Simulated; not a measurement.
# C: a trial structure relaxed, part 3 of 4

The task: take a trial cell of C to zero force and stress.

DFT PBE, scalar-relativistic, plane waves, PAW. The steps go on from the part before.

**5. Spin check on a coarse mesh**

File input.yaml:

```yaml
crystal:
  lattice:
    - [1.6148173314, 0.0, 0.0]
    - [0.0, 1.6148173314, 0.0]
    - [0.0, 0.0, 3.586520915]
  atoms:
    - { symbol: C, position: [0.0, 0.0, 0.0], spin: 1.0 }
basis:
  ecutwfc: 420
kpoints:
  mp_grid: { grid: [10, 10, 6] }
hamiltonian:
  xc: pbe
scf:
  occupations: { method: gaussian, width: 0.1 }
  lower_state_search: "off"
output:
  forces: true
  stress: true
  eigenvalues: true
  populations: true
magnetization:
  spin_polarized: true
```

Launch:

```bash
$ dft run input.yaml --threads 1 --pin off --max-ram 2560MiB --backend cpu --events-out ev --progress --plain --runs-dir out
```

Log, cut to the lines that bear on the results:

```text
[...]
SCF converged after 15 iterations
Magnetization: -0.0000 μB (2.0000 up, 2.0000 down)
Absolute magnetization: 0.0000 μB (∫|ρ↑−ρ↓|, with the PAW one-centre terms)
Spin contamination: 0.0000 ħ² per cell (⟨S²⟩ above its minimum at these occupations)
Per-site moments (μB) at R_I (Å): [(-2.0671268405565292e-7, 0.6661121492025001)]
Free energy (F): -248.406415 eV
[...]
E sigma→0 (E₀):  -248.405659 eV
[...]
        0.080314       0.000000       0.000000
        0.000000       0.080314       0.000000
        0.000000       0.000000       0.154738
  P = ⅓ Tr σ = 0.1051 GPa (1.051 kbar)
--- Band table (eV; the first three rows and the last of 168) ---
  k-point 0 ↑: bands = ["-13.3658", "-0.2273", "10.3455", "21.9979", "21.9979", "31.7425", "40.7822"]
[...]
--- Löwdin populations: 1 site ---
  site symbol       q [e]    m [muB]
     0      C      3.9657    -0.0000
  spilling = 0.008565 (of n_electrons = 4.000000)
```

It took 4.8 s on 1 thread of Intel Xeon at 2.50GHz (Skylake/Cascade Lake), shared host; peak memory 0.26 GiB.

Site by site:

```
atom  Löwdin electrons
  C1              3.97
```

The same cell is solved with trial moments on C. The largest site moment that stays is 0.00 μB and the cell's total 0.00 μB. The workflow keeps spin only above 0.25 μB on a site, so the next run goes without spin.

**6. Relaxation on the finer mesh**

The end of the coarse run is made exact in the group found at a tolerance of 0.06 Å and reduced to its primitive cell.

File input.yaml:

```yaml
crystal:
  lattice:
    - [1.6148173314, 0.0, 0.0]
    - [0.0, 1.6148173314, 0.0]
    - [0.0, 0.0, 3.586520915]
  atoms:
    - { symbol: C, position: [0.0, 0.0, 0.0] }
basis:
  ecutwfc: 420
kpoints:
  mp_grid: { grid: [34, 34, 16] }
hamiltonian:
  xc: pbe
scf:
  occupations: { method: gaussian, width: 0.1 }
output:
  forces: true
  stress: true
  eigenvalues: true
relax:
  adjacent_minimum: "off"
  f_tol: 0.01
  max_steps: 80
  cell: { stress_tol: 0.05 }
```

Launch:

```bash
$ dft run input.yaml --threads 1 --pin off --max-ram 2560MiB --backend cpu --events-out ev --progress --plain --runs-dir out
```

Log:

```text
Warning: RAYON_NUM_THREADS=1 ignored (pool sized by the plan → 1); use --threads N
Engine: dft, x86_64-unknown-linux-gnu
Pseudopotentials: kind: paw
Pseudopotential: C, paw, valence charge 4, recommended cutoff 420 eV (normal), C.paw
Functional definition: PBE
  parameter kappa = 0.804
  parameter beta = 0.06672455060314922
  exchange = pbe_x(kappa = kappa, mu = beta*pi^2/3)
  correlation = pbe_c(beta = beta)
Crystal: 1 atoms, lattice volume = 9.352 Å³
Basis set: ecut = 420 eV, 191 PW (Γ), exchange–correlation on 24×24×48 points (8 copies of the dense FFT grid, shifted against one another)
Bands: 6, of which v1, the nominal top of the filled ones, is band 2 counted from 1 (1 counted from 0)
Symmetry: 16 space group operations
Space group: P4/mmm (ITA 123), of the structure as read, at distance tolerance 2.1e-5 Å
k-points: 1539 of 18496
Non-local potential: C, projectors of the file, l = 0: 2, l = 1: 2, l = 2: 1
PAW form: soft (Blöchl's): semilocal exchange-correlation on the pseudo side does not see the compensation charge
PAW one-centre angular grid: C, 110 points (default); XC on 64 Gauss nodes
Initial density: superposition of atomic densities (neutral atoms: chi_scale 0, normalization atom), corrected by the library's trained network
Initial wavefunctions: pseudopotential atomic-orbital guess
Functional: x = pbe(κ = 0.804, μ = 0.2195149727645171), c = pbe(β = 0.06672455060314922)
SCF iter   1: F=—  HF=-248.333194 eV  |F-HF|=—  |Δ(HF+E_count)|=         —  Δρ=1.04e-2  dr2=5.83e-3  ethr=1.77e-3  ⟨swp⟩=5.0  Hψ=74861  notcnv=0
preconditioner: auto → none  [metal: Δε(μ)=0.006 eV  Ē_g=21.322 eV  σ=0.100 eV  W_gap=0.03  n_scr=2 (ndim 8)  ℏωp=24.3 eV  f_vac=0.003  D(μ)=0.36/eV (n_scr^D=2)  sad-step TF]
SCF iter   2: F=—  HF=-248.334504 eV  |F-HF|=—  |Δ(HF+E_count)|=   1.31e-3  Δρ=5.86e-3  dr2=1.92e-3  ethr=1.46e-4  ⟨swp⟩=1.4  Hψ=22178  notcnv=0
SCF iter   3: F=—  HF=-248.335972 eV  |F-HF|=—  |Δ(HF+E_count)|=   1.47e-3  Δρ=9.67e-4  dr2=8.19e-5  ethr=4.81e-5  ⟨swp⟩=2.3  Hψ=13784  notcnv=0
SCF iter   4: F=—  HF=-248.336001 eV  |F-HF|=—  |Δ(HF+E_count)|=   2.93e-5  Δρ=2.08e-4  dr2=1.95e-6  ethr=2.05e-6  ⟨swp⟩=1.8  Hψ=11057  notcnv=0
SCF iter   5: F=—  HF=-248.336009 eV  |F-HF|=—  |Δ(HF+E_count)|=   8.19e-6  Δρ=4.32e-5  dr2=2.11e-7  ethr=4.88e-8  ⟨swp⟩=2.1  Hψ=12310  notcnv=0
SCF iter   6: F=-248.336009 eV  HF=-248.336009 eV  |F-HF|=1.13e-9  |Δ(HF+E_count)|=   2.04e-8  Δρ=4.68e-6  dr2=2.69e-9  ethr=2.50e-9  ⟨swp⟩=5.1  Hψ=46315  notcnv=0
SCF 1 converged in 6 iterations: F = -248.336009 eV  dr2 = 2.69e-9
relax step   1: F+E_penalty+E_count = -248.33600917 eV  Δ(F+E_penalty+E_count) = +0.000e0 eV  max|allowed force component| = 0.000e0 eV/Å  Δτ_max = 0.0000 Å  P = +4.025 GPa  Ω = 9.352 Å³  (6 SCF iters, dr2 threshold 1.00e-7 eV, accepted)
Crystal: 1 atoms, lattice volume = 9.505 Å³
Basis set: ecut = 420 eV, 193 PW (Γ), exchange–correlation on 24×24×48 points (8 copies of the dense FFT grid, shifted against one another)
Initial density: handed on by an earlier stage of this run
Initial wavefunctions: those handed on with the density
iter 1 solved again at ethr=1.68e-5 eV; its pass at ethr=3.10e-3 eV (dr2=6.70e-4 eV) is discarded
SCF iter   1: F=—  HF=-248.337627 eV  |F-HF|=—  |Δ(HF+E_count)|=         —  Δρ=2.09e-3  dr2=6.42e-4  ethr=1.68e-5  ⟨swp⟩=1.0  Hψ=90111  notcnv=0
preconditioner: auto → LDOS  [metal: Δε(μ)=0.008 eV  Ē_g=21.197 eV  σ=0.100 eV  W_gap=0.05  n_scr=2 (ndim 8)  ℏωp=24.1 eV  f_vac=0.037  D(μ)=0.34/eV (n_scr^D=2)  β→1.0]
SCF iter   2: F=—  HF=-248.337377 eV  |F-HF|=—  |Δ(HF+E_count)|=   2.50e-4  Δρ=6.65e-4  dr2=1.44e-5  ethr=1.61e-5  ⟨swp⟩=2.0  Hψ=11645  notcnv=0
SCF iter   3: F=—  HF=-248.337400 eV  |F-HF|=—  |Δ(HF+E_count)|=   2.27e-5  Δρ=6.09e-5  dr2=5.73e-7  ethr=3.59e-7  ⟨swp⟩=2.0  Hψ=11636  notcnv=0
SCF iter   4: F=-248.337400 eV  HF=-248.337400 eV  |F-HF|=8.01e-9  |Δ(HF+E_count)|=   3.10e-8  Δρ=1.15e-5  dr2=2.07e-8  ethr=2.50e-9  ⟨swp⟩=5.0  Hψ=47781  notcnv=0
SCF 2 converged in 4 iterations: F = -248.337400 eV  dr2 = 2.07e-8
relax step   2: F+E_penalty+E_count = -248.33739987 eV  Δ(F+E_penalty+E_count) = -1.391e-3 eV  max|allowed force component| = 0.000e0 eV/Å  Δτ_max = 0.0000 Å  P = +1.821 GPa  Ω = 9.505 Å³  energy of the carried Pulay correction = -5.214e-4 eV  (4 SCF iters, dr2 threshold 1.00e-7 eV, accepted)
Crystal: 1 atoms, lattice volume = 9.699 Å³
iter 1 solved again at ethr=2.31e-5 eV; its pass at ethr=3.10e-3 eV (dr2=9.23e-4 eV) is discarded
SCF iter   1: F=—  HF=-248.337747 eV  |F-HF|=—  |Δ(HF+E_count)|=         —  Δρ=2.30e-3  dr2=8.48e-4  ethr=2.31e-5  ⟨swp⟩=1.3  Hψ=91134  notcnv=0
preconditioner: auto → LDOS  [metal: Δε(μ)=0.007 eV  Ē_g=21.012 eV  σ=0.100 eV  W_gap=0.04  n_scr=2 (ndim 8)  ℏωp=23.8 eV  f_vac=0.071  D(μ)=0.34/eV (n_scr^D=2)  β→1.0]
SCF iter   2: F=—  HF=-248.337423 eV  |F-HF|=—  |Δ(HF+E_count)|=   3.24e-4  Δρ=7.31e-4  dr2=1.74e-5  ethr=2.12e-5  ⟨swp⟩=2.0  Hψ=11708  notcnv=0
SCF iter   3: F=—  HF=-248.337440 eV  |F-HF|=—  |Δ(HF+E_count)|=   1.70e-5  Δρ=7.13e-5  dr2=8.36e-7  ethr=4.34e-7  ⟨swp⟩=2.0  Hψ=11440  notcnv=0
SCF iter   4: F=-248.337440 eV  HF=-248.337440 eV  |F-HF|=4.20e-8  |Δ(HF+E_count)|=   7.78e-8  Δρ=2.21e-5  dr2=8.58e-8  ethr=2.50e-9  ⟨swp⟩=5.0  Hψ=47809  notcnv=0
SCF 3 converged in 4 iterations: F = -248.337440 eV  dr2 = 8.58e-8
relax step   3: F+E_penalty+E_count = -248.33743984 eV  Δ(F+E_penalty+E_count) = -3.997e-5 eV  max|allowed force component| = 0.000e0 eV/Å  Δτ_max = 0.0000 Å  P = -0.092 GPa  Ω = 9.699 Å³  energy of the carried Pulay correction = -1.167e-3 eV  (4 SCF iters, dr2 threshold 1.00e-7 eV, accepted)
[... from here on, the SCF cycles and remarks between the steps are left out ...]
relax step   4: F+E_penalty+E_count = -248.33734714 eV  Δ(F+E_penalty+E_count) = +9.270e-5 eV  max|allowed force component| = 0.000e0 eV/Å  Δτ_max = 0.0000 Å  P = -0.141 GPa  Ω = 9.739 Å³  energy of the carried Pulay correction = -1.296e-3 eV  (3 SCF iters, dr2 threshold 1.00e-7 eV, accepted)
relax step   5: F+E_penalty+E_count = -248.33726198 eV  Δ(F+E_penalty+E_count) = +8.515e-5 eV  max|allowed force component| = 0.000e0 eV/Å  Δτ_max = 0.0000 Å  P = +0.006 GPa  Ω = 9.773 Å³  energy of the carried Pulay correction = -1.401e-3 eV  (3 SCF iters, dr2 threshold 1.00e-7 eV, accepted)
relax step   6: F+E_penalty+E_count = -248.33909257 eV  Δ(F+E_penalty+E_count) = -1.831e-3 eV  max|allowed force component| = 0.000e0 eV/Å  Δτ_max = 0.0000 Å  P = +0.259 GPa  Ω = 9.773 Å³  stress off target by 4.22e-1 GPa  SCF on the basis re-selected at this cell (its energy is not comparable with the rows above)  (4 SCF iters)
relax step   7: F+E_penalty+E_count = -248.33881642 eV  Δ(F+E_penalty+E_count) = +2.761e-4 eV  max|allowed force component| = 0.000e0 eV/Å  Δτ_max = 0.0000 Å  P = +0.170 GPa  Ω = 9.955 Å³  energy of the carried Pulay correction = -6.095e-4 eV  (4 SCF iters, dr2 threshold 1.00e-7 eV, accepted)
relax step   8: F+E_penalty+E_count = -248.33845263 eV  Δ(F+E_penalty+E_count) = +3.638e-4 eV  max|allowed force component| = 0.000e0 eV/Å  Δτ_max = 0.0000 Å  P = -0.002 GPa  Ω = 10.072 Å³  energy of the carried Pulay correction = -1.029e-3 eV  (4 SCF iters, dr2 threshold 7.58e-8 eV, accepted)
relax step   9: F+E_penalty+E_count = -248.33968733 eV  Δ(F+E_penalty+E_count) = -1.235e-3 eV  max|allowed force component| = 0.000e0 eV/Å  Δτ_max = 0.0000 Å  P = +0.072 GPa  Ω = 10.072 Å³  stress off target by 2.20e-1 GPa  SCF on the basis re-selected at this cell (its energy is not comparable with the rows above)  (4 SCF iters)
relax step  10: F+E_penalty+E_count = -248.33934628 eV  Δ(F+E_penalty+E_count) = +3.410e-4 eV  max|allowed force component| = 0.000e0 eV/Å  Δτ_max = 0.0000 Å  P = +0.026 GPa  Ω = 10.215 Å³  energy of the carried Pulay correction = -4.668e-4 eV  (4 SCF iters, dr2 threshold 1.00e-7 eV, accepted)
relax step  11: F+E_penalty+E_count = -248.33916328 eV  Δ(F+E_penalty+E_count) = +1.830e-4 eV  max|allowed force component| = 0.000e0 eV/Å  Δτ_max = 0.0000 Å  P = -0.001 GPa  Ω = 10.271 Å³  energy of the carried Pulay correction = -6.599e-4 eV  (4 SCF iters, dr2 threshold 9.37e-9 eV, accepted)
relax step  12: F+E_penalty+E_count = -248.33988069 eV  Δ(F+E_penalty+E_count) = -7.174e-4 eV  max|allowed force component| = 0.000e0 eV/Å  Δτ_max = 0.0000 Å  P = +0.014 GPa  Ω = 10.271 Å³  stress off target by 1.03e-1 GPa  SCF on the basis re-selected at this cell (its energy is not comparable with the rows above)  (4 SCF iters)
relax step  13: F+E_penalty+E_count = -248.33963652 eV  Δ(F+E_penalty+E_count) = +2.442e-4 eV  max|allowed force component| = 0.000e0 eV/Å  Δτ_max = 0.0000 Å  P = +0.001 GPa  Ω = 10.359 Å³  energy of the carried Pulay correction = -2.777e-4 eV  (4 SCF iters, dr2 threshold 2.67e-8 eV, accepted)
relax step  14: F+E_penalty+E_count = -248.33957991 eV  Δ(F+E_penalty+E_count) = +5.661e-5 eV  max|allowed force component| = 0.000e0 eV/Å  Δτ_max = 0.0000 Å  P = -0.001 GPa  Ω = 10.377 Å³  energy of the carried Pulay correction = -3.353e-4 eV  (5 SCF iters, accepted)
relax step  15: F+E_penalty+E_count = -248.33994451 eV  Δ(F+E_penalty+E_count) = -3.646e-4 eV  max|allowed force component| = 0.000e0 eV/Å  Δτ_max = 0.0000 Å  P = +0.006 GPa  Ω = 10.377 Å³  stress off target by 5.12e-2 GPa  SCF on the basis re-selected at this cell (its energy is not comparable with the rows above)  (4 SCF iters)
relax step  16: F+E_penalty+E_count = -248.33979644 eV  Δ(F+E_penalty+E_count) = +1.481e-4 eV  max|allowed force component| = 0.000e0 eV/Å  Δτ_max = 0.0000 Å  P = +0.003 GPa  Ω = 10.429 Å³  energy of the carried Pulay correction = -1.573e-4 eV  (4 SCF iters, dr2 threshold 6.56e-9 eV, accepted)
iter 1 solved again at ethr=4.27e-7 eV; its pass at ethr=3.10e-3 eV (dr2=1.71e-5 eV) is discarded
SCF iter   1: F=—  HF=-248.339931 eV  |F-HF|=—  |Δ(HF+E_count)|=         —  Δρ=2.85e-5  dr2=1.25e-8  ethr=4.27e-7  ⟨swp⟩=2.0  Hψ=100101  notcnv=0
eigensolver tolerance schedule: the retry pair's looser diagonalisation over-reported the residual by 1361.82 of it (diagonalisation noise at 0.23 of the residual, at the tolerance the schedule requests for it); recorded, not acted on — ethr = c·dr2/N_el stays at c = 1.0e-1
preconditioner: auto → LDOS  [metal: Δε(μ)=0.004 eV  Ē_g=20.625 eV  σ=0.100 eV  W_gap=0.02  n_scr=2 (ndim 8)  ℏωp=23.0 eV  f_vac=0.153  D(μ)=0.33/eV (n_scr^D=2)  β→1.0]
SCF iter   2: F=—  HF=-248.339947 eV  |F-HF|=—  |Δ(HF+E_count)|=   1.59e-5  Δρ=2.45e-6  dr2=3.17e-10  ethr=3.14e-10  ⟨swp⟩=2.3  Hψ=12895  notcnv=0
SCF iter   3: F=—  HF=-248.339947 eV  |F-HF|=—  |Δ(HF+E_count)|=   6.47e-9  Δρ=4.78e-7  dr2=3.07e-11  ethr=1.00e-12  ⟨swp⟩=6.8  Hψ=49271  notcnv=0
SCF iter   4: F=-248.339947 eV  HF=-248.339947 eV  |F-HF|=5.40e-13  |Δ(HF+E_count)|=  2.25e-10  Δρ=8.34e-8  dr2=4.22e-13  ethr=1.00e-12  ⟨swp⟩=5.1  Hψ=26879  notcnv=0
SCF 17 converged in 4 iterations: F = -248.339947 eV  dr2 = 4.22e-13
relax step  17: F+E_penalty+E_count = -248.33994680 eV  Δ(F+E_penalty+E_count) = -1.504e-4 eV  max|allowed force component| = 0.000e0 eV/Å  Δτ_max = 0.0000 Å  P = +0.005 GPa  Ω = 10.429 Å³  stress off target by 2.62e-2 GPa  SCF on the basis re-selected at this cell (its energy is not comparable with the rows above)  (4 SCF iters)
basis re-selected at this cell: Δ(F+E_penalty+E_count) = -1.504e-4 eV, ΔP = +0.001 GPa vs the last step (what re-selecting the basis moved, of the pressure what is left beyond the Pulay correction that the steps carried, after the strain that the cell walked since its last selection, with what the two solves' SCF thresholds leave and, on support functions, any second-order correction that the steps lacked; it is no measure of the basis error at this ecutwfc). This SCF's stress stands 2.62e-2 GPa from its target on what of the cell is left free (relax.cell.stress_tol is 5.00e-2 GPa) and its largest allowed force component is 0.00e0 eV/Å (relax.f_tol is 1.00e-2 eV/Å): within both
SCF converged after 4 iterations
Free energy (F): -248.339947 eV
Harris-Foulkes:  -248.339947 eV  (|F-HF|=5.40e-13)
Internal energy: -248.338294 eV  (E = F + TS)
E sigma→0 (E₀):  -248.339120 eV
Entropy (-TS):   -0.001653 eV (-1.653 meV/atom)
Fermi energy:    4.983738 eV
--- Per-component energies (eV) ---
  E_band       = -11.119475
  E_kinetic    = 86.026397
  E_local      = -179.939254  (includes V_loc(G=0)·N_el)
  E_nonlocal   = 27.399822
  E_hartree    = 59.678352
  E_xc         = -47.163805
  E_vxc        = -58.363800  (∫ρ·V_xc dr)
  E_paw        = -98.391002  (= ΣΔE_a)
  E_vpaw       = -5.599354  (= ΣTr[D̂ρ^β])
  E_aug_tail   = 0.000005  (compensation charges beyond the density's cutoff)
  E_ewald      = -95.948809
  E_smearing   = -0.001653  (= −TS)
  E_closure    = -0.000000  (closes the sum)
  Σ components = -248.339947   (vs F -248.339947, Δ=0.00e0)
--- Forces (eV/Å), atoms counted from 1 ---
  atom   1  C      0.00000000     0.00000000     0.00000000
  max |Σ_I F_I| component: 6.16e-33 eV/Å
--- Stress (GPa, compression-positive) ---
       -0.006178       0.000000       0.000000
        0.000000      -0.006178       0.000000
        0.000000       0.000000       0.026232
  P = ⅓ Tr σ = 0.0046 GPa (0.046 kbar)
--- Band table (eV; the first three rows and the last of 1539) ---
  k-point 0: bands = ["-14.1574", "-1.5199", "8.8092", "20.7282", "20.7282", "26.0580"]
  k-point 1: bands = ["-14.1546", "-1.5562", "8.9256", "20.7284", "20.7284", "25.6384"]
  k-point 2: bands = ["-14.1466", "-1.6574", "9.2653", "20.7287", "20.7287", "24.5978"]
  k-point 1538: bands = ["2.2162", "2.2162", "12.7581", "13.6618", "19.1455", "29.6173"]
--- Relaxed structure (12 steps of the walk, 12 accepted, 5 SCFs on fresh bases) ---
  F+E_penalty+E_count = -248.33994680 eV   max|allowed force component| = 0.000e0 eV/Å   (the final SCF, on the basis selected at the relaxed cell)
  cell:  # Å, volume = 10.4287 Å³
    - [1.624552745311832, -5.924690874126381e-35, 0.0]
    - [-5.924690874126381e-35, 1.624552745311832, 0.0]
    - [0.0, 0.0, 3.9514913335411457]
  atoms:
    - { symbol: C, position: [0.0, 0.0, 0.0] }
```

Run time: 5.5 min. Hardware: 1 thread of Intel Xeon at 2.50GHz (Skylake/Cascade Lake), shared host; peak memory 0.48 GiB.

Relaxation path:

| step | energy from step 1 (eV/cell) | largest force component (eV/Å) | pressure (GPa) | volume (Å³) |
| --- | --- | --- | --- | --- |
| 1 | 0.0000 | 0.0000 | 4.02 | 9.35 |
| 2 | -0.0014 | 0.0000 | 1.82 | 9.50 |
| 3 | -0.0014 | 0.0000 | -0.09 | 9.70 |
| 4 | -0.0013 | 0.0000 | -0.14 | 9.74 |
| 5 | -0.0013 | 0.0000 | 0.01 | 9.77 |
| 6 | -0.0031 | 0.0000 | 0.26 | 9.77 |
| 7 | -0.0028 | 0.0000 | 0.17 | 9.95 |
| 8 | -0.0024 | 0.0000 | 0.00 | 10.07 |
| 9 | -0.0037 | 0.0000 | 0.07 | 10.07 |
| 10 | -0.0033 | 0.0000 | 0.03 | 10.22 |
| 11 | -0.0032 | 0.0000 | 0.00 | 10.27 |
| 12 | -0.0039 | 0.0000 | 0.01 | 10.27 |
| 13 | -0.0036 | 0.0000 | 0.00 | 10.36 |
| 14 | -0.0036 | 0.0000 | 0.00 | 10.38 |
| 15 | -0.0039 | 0.0000 | 0.01 | 10.38 |
| 16 | -0.0038 | 0.0000 | 0.00 | 10.43 |
| 17 | -0.0039 | 0.0000 | 0.00 | 10.43 |

Step 1 is the start. Steps 6, 9, 12, 15, 17 each repeat the geometry before them on a plane-wave basis chosen anew, so the energy can jump there without any move. The walk judges its steps with a correction for the finite basis (Pulay term) that this column leaves out, so accepted steps can climb here and lower ones be refused.

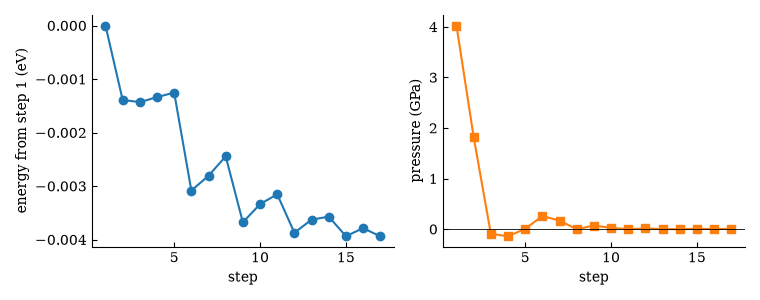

Energy and pressure along the relaxation.

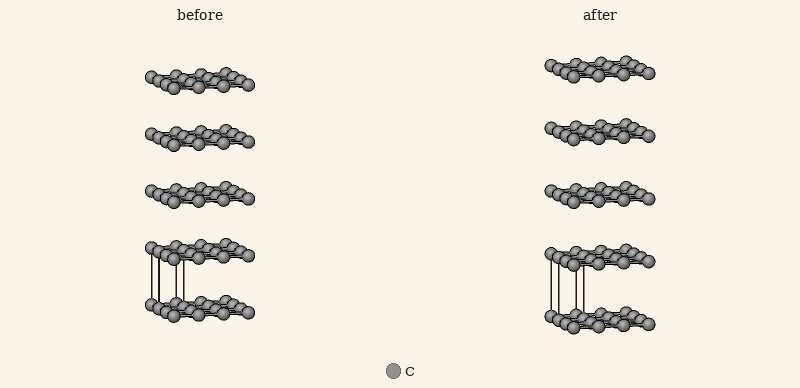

Before and after, at one scale.

|  | before | after | change |
| --- | --- | --- | --- |
| a (Å) | 1.615 | 1.625 | +0.6 % |
| b (Å) | 1.615 | 1.625 | +0.6 % |
| c (Å) | 3.587 | 3.951 | +10.2 % |
| volume (Å³/atom) | 9.35 | 10.43 | +11.5 % |
| shortest distance (Å) | 1.615 | 1.625 | +0.6 % |
| space group (0.01 Å) | P4/mmm | P4/mmm | same |

The end holds layers, chains or molecules that no bond joins, and this functional has no dispersion term, so the space between them comes out too large.

The run keeps the 16 symmetry operations of the start, so it could not have lowered the symmetry.

(Part 3 of 4 ends here.)
